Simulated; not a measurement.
# What HfO2 (model cell, started as fluorite) distorts into, part 3 of 3

Wanted: the energy along a soft mode of HfO2 (model cell, started as fluorite) and the structure at the end.

DFT PBE, scalar-relativistic, plane waves, PAW; PAW set soft_1.

So far. Step 5 (Energy along the mode, all amplitudes (two of the runs …): The lowest of the steps tried is at 0.14 Å, 1.12 meV/atom below the parent; the bottom of the well need not coincide with a step. Step 7 (The new phase in its own primitive cell): The largest force component left is 0.014 meV/Å and the pressure is -0.007 GPa, within the tolerances set. The cell now holds 11.14 Å³/atom. The relaxed cell has a = 5.113, c = 10.224 Å (conventional setting).

## 8. Modes of the new phase, k-mesh 6×6×6

A relaxed structure may still be a saddle point, so its zone-centre modes are computed. The response to a homogeneous field gives the Born charges and the dielectric tensor.

File input.yaml:

```yaml
crystal:
  lattice:
    - [-2.5565546373, 2.5565546373, 5.1118999614]
    - [2.5565546373, -2.5565546373, 5.1118999614]
    - [2.5565546373, 2.5565546373, -5.1118999614]
  atoms:
    - { symbol: Hf, position: [0.75, 0.25, 0.5] }
    - { symbol: Hf, position: [0.25, 0.75, 0.5] }
    - { symbol: Hf, position: [0.5, 0.5, 0.0] }
    - { symbol: Hf, position: [0.0, 0.0, 0.0] }
    - { symbol: O, position: [0.8456949731, 0.875, 0.4706949731] }
    - { symbol: O, position: [0.4043050269, 0.375, 0.5293050269] }
    - { symbol: O, position: [0.625, 0.1543050269, 0.0293050269] }
    - { symbol: O, position: [0.125, 0.5956949731, 0.9706949731] }
    - { symbol: O, position: [0.125, 0.0956949731, 0.4706949731] }
    - { symbol: O, position: [0.625, 0.6543050269, 0.5293050269] }
    - { symbol: O, position: [0.9043050269, 0.375, 0.0293050269] }
    - { symbol: O, position: [0.3456949731, 0.875, 0.9706949731] }
kpoints:
  mp_grid: { grid: [6, 6, 6] }
hamiltonian:
  xc: pbe
  pseudopotentials: { kind: paw, paw: { folder: soft_1 } }
scf:
  occupations: { method: fixed }
output:
  eigenvalues: true
phonons:
  method: dfpt
  dielectric: true
  rigid_motions: translations
```

Run with:

```bash
> dft run input.yaml --threads 4 --pin off --max-ram 16384MiB --backend cpu --events-out ev --progress --plain --runs-dir out
```

Numbers of over 12 decimals in the logs are rounded to 6 here.

What it wrote:

```text
[...]
Crystal: 12 atoms, lattice volume = 133.645 Å³
Basis set: ecut = 420 eV, 2585 PW (Γ), exchange–correlation on 96×96×96 points (8 copies of the dense FFT grid, shifted against one another)
Bands: 92, of which v1, the nominal top of the filled ones, is band 76 counted from 1 (75 counted from 0)
Symmetry: 16 space group operations
k-points: 112 of 216 (irreducible under 1 space group operation, time reversal used)
[...]
SCF iter   1: F=—  HF=-67451.068286 eV  |F-HF|=—  |Δ(HF+E_count)|=         —  Δρ=8.55e-2  dr2=7.18e0  ethr=3.10e-3  ⟨swp⟩=4.0  Hψ=28252  notcnv=0  defer=1046
[...]
SCF iter  12: F=-67449.045768 eV  HF=-67449.045768 eV  |F-HF|=2.91e-11  |Δ(HF+E_count)|=  1.46e-10  Δρ=1.41e-7  dr2=2.17e-11  ethr=1.00e-12  ⟨swp⟩=16.4  Hψ=77145  notcnv=0
SCF 1 converged in 12 iterations: F = -67449.045768 eV  dr2 = 2.17e-11
[...]
NSCF: frozen V_eff on 4 k-points
DFPT response loops at Γ: preconditioner auto → Resta (q_TF=auto, 2.787 Å⁻¹)  ε∞=3.9 (no band partly filled); β = 1.00, the filter's whole step (`scf.mixing.beta` (0.50) is not read by the response loops at its default; to damp them type it under 1.00, their step now; it binds the ground state too); Broyden in place of MSR1
── the response to a field inside a basis, on 6×6×6 k-points: an SCF that follows is theirs, and a resumed run solves both again ──
Bands: 77, of which v1, the nominal top of the filled ones, is band 76 counted from 1 (75 counted from 0)
k-points: 28 of 216
[...]
Eigensolver: Dense (28 Hₖ)
SCF iter   1: F=—  HF=-67448.691401 eV  |F-HF|=—  |Δ(HF+E_count)|=         —  Δρ=5.69e-4  dr2=9.83e-5  ethr=1.00e-1
[...]
SCF iter   5: F=-67448.691452 eV  HF=-67448.691452 eV  |F-HF|=9.36e-9  |Δ(HF+E_count)|=   1.85e-7  Δρ=7.93e-6  dr2=7.49e-8  ethr=5.48e-10
SCF 1 converged in 5 iterations: F = -67448.691452 eV  dr2 = 7.49e-8
[...]
SCF converged after 12 iterations
Free energy (F): -67449.045768 eV
[...]
Internal energy: -67449.045768 eV  (E = F + TS)
E sigma→0 (E₀):  -67449.045768 eV
Fermi energy:    14.172159 eV
[...]
--- Band table (eV; the first three rows and the last of 112) ---
  k-point 0: bands = [... 72 lower, 13.7259, 13.7708, 13.9780, 14.1722, 18.3168, 18.3194, 18.4768, 19.0241, ... 12 higher]
  k-point 1: bands = [... 72 lower, 13.3724, 13.5075, 13.7899, 14.0873, 18.4951, 18.6325, 18.6460, 18.9018, ... 12 higher]
  k-point 2: bands = [... 72 lower, 12.9010, 13.0980, 13.6160, 13.7550, 18.5779, 18.7228, 18.9360, 18.9758, ... 12 higher]
  k-point 111: bands = [... 72 lower, 13.6749, 13.6749, 14.0453, 14.0453, 18.1548, 18.1548, 18.8480, 18.8480, ... 12 higher]
--- Phonons (Γ-DFPT): 5 representative perturbations + reference, on 112 of 216 k-points (Σ response iterations 24) ---
  k mesh reduced under 1 symmetry operation, with k and −k counted as one. Each operation leaves every solved perturbation unchanged. A smaller set is not considered because the run solves the response to a homogeneous field
  ASR residual: 7.658e-5 → 0.000e0 eV/Å²; symmetrization residual: 5.538e-6 eV/Å²
  ASR residual per site (eV/Å²): 7.56e-7 7.56e-7 7.56e-7 7.56e-7 7.66e-5 7.66e-5 7.66e-5 7.66e-5 7.66e-5 7.66e-5 7.66e-5 7.66e-5
  Γ frequencies (cm⁻¹): -192.82 0.00 0.00 0.00 74.44 92.36 95.21 95.21 105.10 136.43 141.62 155.08 155.08 171.99 174.19 174.19 222.28 222.28 290.05 290.05 301.03 332.05 427.89 427.89 460.99 460.99 530.14 554.65 554.65 571.28 571.28 579.53 607.46 638.57 655.52 680.16
  ε∞ (high-frequency dielectric tensor):
        5.222256     0.000000     0.000000
        0.000000     5.222256     0.000000
        0.000000     0.000000     5.324348
  softest optical mode at Γ: -192.82 cm⁻¹; the repairs (sum rule, projections) moved no ω² at Γ by more than (2.17 cm⁻¹)²
  Born effective charges Z* (e; rows j = field, columns β = displacement):
    site 0:
         5.44631   -0.20316    0.00000
         0.20316    5.44631   -0.00000
        -0.00000   -0.00000    5.58098
    site 1:
         5.44631    0.20316    0.00000
        -0.20316    5.44631   -0.00000
        -0.00000   -0.00000    5.58098
    site 2:
         5.44631    0.20316    0.00000
        -0.20316    5.44631   -0.00000
        -0.00000   -0.00000    5.58098
    site 3:
         5.44631   -0.20316    0.00000
         0.20316    5.44631   -0.00000
        -0.00000   -0.00000    5.58098
    site 4:
        -2.75980    0.00000   -0.39469
         0.00000   -2.68651    0.00000
        -0.39388   -0.00000   -2.79049
    site 5:
        -2.75980    0.00000    0.39469
         0.00000   -2.68651    0.00000
         0.39388   -0.00000   -2.79049
    site 6:
        -2.68651    0.00000    0.00000
         0.00000   -2.75980    0.39469
        -0.00000    0.39388   -2.79049
    site 7:
        -2.68651    0.00000    0.00000
         0.00000   -2.75980   -0.39469
        -0.00000   -0.39388   -2.79049
    site 8:
        -2.68651    0.00000    0.00000
         0.00000   -2.75980    0.39469
        -0.00000    0.39388   -2.79049
    site 9:
        -2.68651    0.00000    0.00000
         0.00000   -2.75980   -0.39469
        -0.00000   -0.39388   -2.79049
    site 10:
        -2.75980    0.00000   -0.39469
         0.00000   -2.68651    0.00000
        -0.39388   -0.00000   -2.79049
    site 11:
        -2.75980    0.00000    0.39469
         0.00000   -2.68651    0.00000
         0.39388   -0.00000   -2.79049
  Z* charge neutrality: 6.918e-3 e pre-enforcement
  solved inside a basis spanned on kpoints, on 6×6×6 k-points, taken by the longest dipole's decay: ε∞ is read to err by 2.2e-2, Z* by 1.5e-1 e (field_mesh: kpoints solves on kpoints); Z* is corrected for what the basis lacks
  optical modes at Γ without the LO–TO term, one row a degenerate level:
      ω (cm⁻¹)  modes    IR ((D/Å)²/amu)
       -192.82      1             0.0000
[...]
optical modes at Γ + LO–TO along q̂ = [1.0000, 0.0000, 0.0000]:
      ω (cm⁻¹)  modes    IR ((D/Å)²/amu)
[...]
optical modes at Γ + LO–TO along q̂ = [0.0000, 1.0000, 0.0000]:
      ω (cm⁻¹)  modes    IR ((D/Å)²/amu)
[...]
optical modes at Γ + LO–TO along q̂ = [0.0000, 0.0000, 1.0000]:
      ω (cm⁻¹)  modes    IR ((D/Å)²/amu)
[...]
301.03      1             0.0000
        427.89      2             0.0000
        460.99      2            17.3661
        530.14      1             0.0000
        554.65      2             0.0000
        571.28      2             0.0000
        579.53      1             0.0000
        607.46      1             0.0000
        632.97      1           105.5645
        638.57      1             0.0000
        655.52      1             0.0000
        680.16      1             0.0000
```

Wall time 14 min (4 threads of Arm Neoverse V1, shared host); peak memory 5.1 GiB.

This step gave:

```
sum-rule residual before enforcement                    : 7.66e-5 eV/Å²
miss of the charge sum rule                             : 0.006918 e
estimated error of the dielectric tensor                : 0.02199
estimated error of the Born charges                     : 0.1451 e
point group                                             : 4/mmm
highest optical mode at the zone centre (no LO-TO term) : 680.2 cm⁻¹
lowest optical zone-centre mode                         : -192.8 cm⁻¹
mean high-frequency dielectric constant                 : 5.256
largest Born charge (third of the trace)                : 5.491 e
top of the zone-centre spectrum with the field          : 680.2 cm⁻¹
```

Without the LO-TO term. Patterns of degenerate modes are one choice out of their space. Modes at Γ, with each element's share of the kinetic energy (negative means imaginary); the lowest 24 and highest 6 of 36:

```tsv
mode	frequency (cm⁻¹)	symmetry	Hf %	O %
1	-192.8	A2g	0	100
2	0.0	acoustic	85	15
3	0.0	acoustic	85	15
4	0.0	acoustic	85	15
5	74.4	A2u	8	92
6	92.4	B2g	99	1
7	95.2	Eg	100	0
8	95.2	Eg	100	0
9	105.1	A1u	100	0
10	136.4	A1g	0	100
11	141.6	B2u	0	100
12	155.1	Eu	83	17
13	155.1	Eu	83	17
14	172.0	B1g	44	56
15	174.2	Eg	99	1
16	174.2	Eg	99	1
17	222.3	Eu	15	85
18	222.3	Eu	15	85
19	290.1	Eu	16	84
20	290.1	Eu	16	84
21	301.0	B1g	56	44
22	332.1	A2u	7	93
23	427.9	Eg	1	99
24	427.9	Eg	1	99
31	571.3	Eg	0	100
32	579.5	A1u	0	100
33	607.5	B2g	0	100
34	638.6	B1u	0	100
35	655.5	A2g	0	100
36	680.2	B2u	0	100
```

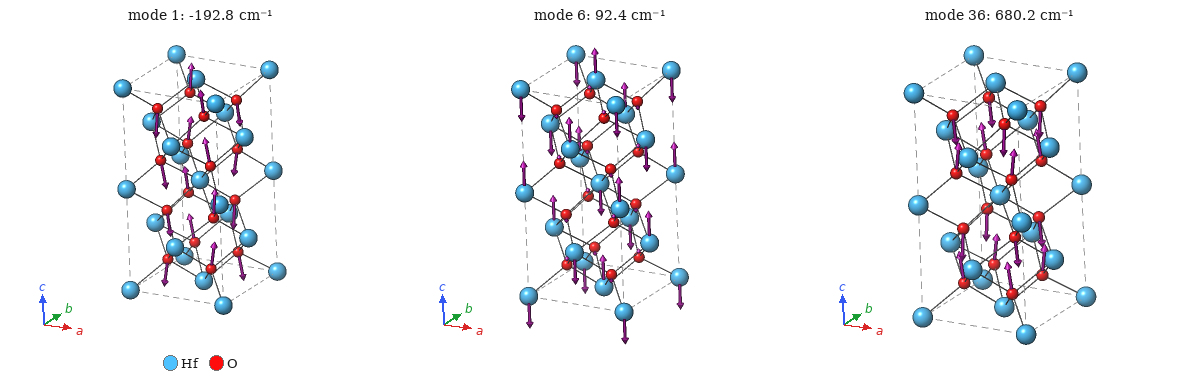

Displacement patterns of modes 1, 6 and 36 at Γ; arrows are exaggerated. Some periodic images of atoms are drawn too.

Optical modes at the zone centre, without and with the macroscopic field of the longitudinal modes; each column is sorted by frequency, so a row need not hold one and the same mode. Modes with and without the field, by row:

```tsv
rank among optical modes	no field (cm⁻¹)	q along (1, 0, 0) (cm⁻¹)	q along (0, 0, 1) (cm⁻¹)
1	-192.8	-192.8	-192.8
2	74.4	74.4	92.4
3	92.4	92.4	95.2
4	95.2	95.2	95.2
5	95.2	95.2	105.1
6	105.1	105.1	136.4
7	136.4	136.4	141.6
8	141.6	141.6	155.1
9	155.1	155.1	155.1
10	155.1	156.6	172
11	172	172	174.2
12	174.2	174.2	174.2
13	174.2	174.2	195
14	222.3	222.3	222.3
15	222.3	289.8	222.3
16	290.1	290.1	290.1
17	290.1	301	290.1
18	301	332.1	301
19	332.1	427.9	427.9
20	427.9	427.9	427.9
21	427.9	432.9	461
22	461	461	461
23	461	530.1	530.1
24	530.1	554.6	554.6
25	554.6	554.6	554.6
26	554.6	571.3	571.3
27	571.3	571.3	571.3
28	571.3	579.5	579.5
29	579.5	607.5	607.5
30	607.5	620.7	633
31	638.6	638.6	638.6
32	655.5	655.5	655.5
33	680.2	680.2	680.2
```

Born charge (rows field, columns displacement) (e), principal values of the symmetric part by kind of site:

```tsv
atom	atoms with these values	low	middle	high	mean
Hf1	4	5.45	5.45	5.58	5.49
O5	8	-3.17	-2.69	-2.38	-2.75
```

In full for Hf1:

```
 5.45 -0.20  0.00
 0.20  5.45  0.00
 0.00  0.00  5.58
```

High-frequency dielectric tensor:

```
5.22 0.00 0.00
0.00 5.22 0.00
0.00 0.00 5.32
```

Transverse modes; imaginary modes are left out. Infrared lines, with heights relative to the strongest:

```tsv
position (cm⁻¹)	label	relative intensity
74	A2u	23
92	B2g	0.0
95	Eg	0.0
105	A1u	0.0
136	A1g	0.0
142	B2u	0.0
155	Eu	2.2
172	B1g	0.0
174	Eg	0.0
222	Eu	100
290	Eu	0.3
301	B1g	0.0
332	A2u	37
428	Eg	0.0
461	Eu	10
530	B2g	0.0
555	Eg	0.0
571	Eg	0.0
580	A1u	0.0
608	B2g	0.0
639	B1u	0.0
656	A2g	0.0
680	B2u	0.0
```

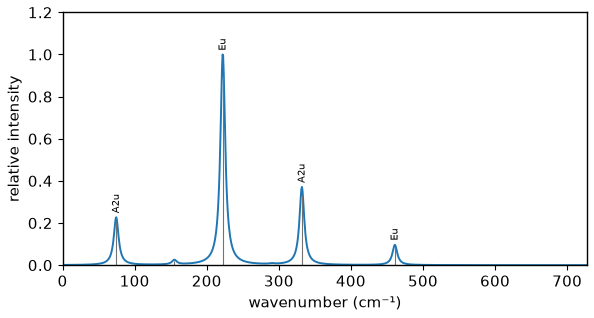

The infrared spectrum, broadened with Lorentzians of width 8 cm⁻¹; bars mark the lines.

Before it was imposed, the acoustic sum rule was missed by 7.7e-5 eV/Å² and the charge sum rule by 0.0069 e. Small misses are needed for a sound result but don't prove that mesh and cutoff are converged. The lowest optical mode is imaginary, 192.8i cm⁻¹, so the energy falls along it.

## 9. The phases reached

The phases reached along the modes that were followed are set side by side.

Energies are those of the first relaxation, on the mesh of the frozen mode; space group, volume and gap are those of the last relaxation. Phases, by row:

```tsv
mode frozen in	space group	energy from parent (meV/atom)	volume (Å³/atom)	gap on mesh (eV)	lowest zone-centre optical mode (cm⁻¹)	largest shift (Å)
parent	Fm-3m	0	11.04	3.747	–	–
q = (0, -0.5, -0.5), 230i cm⁻¹	P4_2/nmc	-36.57	11.4	4.67	22.1	0.299
q = (0.25, -0.5, -0.25), 89i cm⁻¹	I4_1/acd	-1.62	11.14	3.983	-192.8	0.15
```

## 10. Summary of results

```json
{
 "unstable mode of the parent": "q = (0.25, -0.5, -0.25), 89i cm⁻¹",
 "depth at the lowest point sampled": "1.12 meV/atom",
 "largest atomic shift at that point": "0.14 Å",
 "space group reached (within 0.01 Å)": "I4_1/acd",
 "energy gained over the parent (first relaxation, on the mesh of the frozen mode)": "1.62 meV/atom",
 "volume per atom, phase reached": "11.1 Å³",
 "gap on the k-mesh, phase reached": "3.98 eV",
 "lowest optical zone-centre mode, phase reached": "-193 cm⁻¹",
 "highest optical mode at the zone centre (no LO-TO term), phase reached": "680 cm⁻¹"
}
```

**Reading.** Along this mode the structure falls into I4_1/acd, 1.62 meV/atom below the parent. At the parent's cell the well is 1.125 meV/atom deep on the steps tried, with its lowest point at a shift of 0.14 Å. Relaxing atoms and cell changes the gain by +0.50 meV/atom against the lowest step (energies at zero smearing). The new phase still has an imaginary mode at the zone centre of its cell, so it is a saddle point on the way to a lower structure. Of the 2 patterns followed to their end from this parent, this one ends 34.9 meV/atom above the lowest, P4_2/nmc. Each path keeps the symmetry of its pattern, so a lower phase may lie along a pattern not tried. The program warns that the interpolation holds no quadrupole term, so branches close to Γ can be off in this crystal. Spin-orbit coupling is left out, which can matter for the heavy elements here. The starting cell was built on a prototype and not taken from a measurement, so the phase need not exist.

[Logs are printed without paths, hosts, clocks, repeated set-up lines and the standing remarks that a program may print on its own settings, such as how far it seeks lower states.]

[Hosts, paths, dates, database ids (printed as entryN), source tags and the programs' standing remarks are cut or masked in the printed files.]
